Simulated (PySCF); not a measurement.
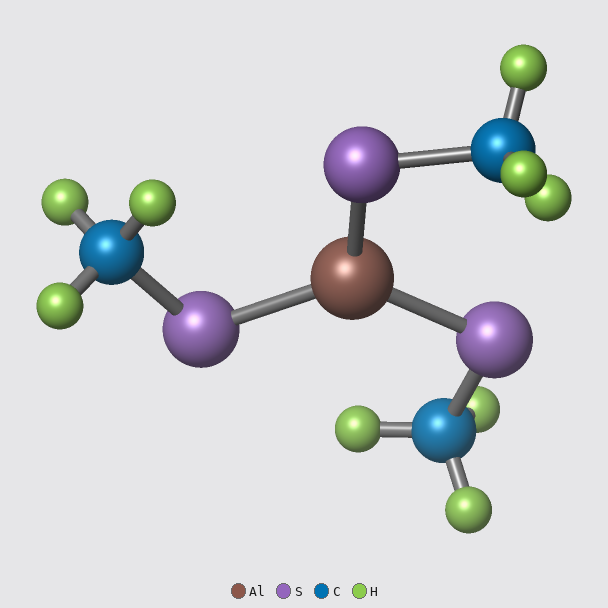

The geometry was computed by an optimisation with PBE0-D3(BJ)/def2-SVP. No frequency run is at hand to confirm it as a minimum. Program: PySCF 2.14.0.

Tabulate HOMO–LUMO gap (eV) at these levels: B3LYP/pcSseg-1 (pcSseg-2 on Al); PBE/pcSseg-1 (pcSseg-2 on Al); PBE0/pcSseg-1 (pcSseg-2 on Al); ωB97X-D/def2-SVPD.

```
                          level  HOMO–LUMO gap (eV)
B3LYP/pcSseg-1 (pcSseg-2 on Al)                6.30
  PBE/pcSseg-1 (pcSseg-2 on Al)                4.74
 PBE0/pcSseg-1 (pcSseg-2 on Al)                6.69
              ωB97X-D/def2-SVPD                9.72
```

Time and hardware: 4 timed runs behind this (inputs of 16 atoms) took 29 to 75 s of wall time each, on one thread of Arm Neoverse V1. The hosts were shared with other jobs.
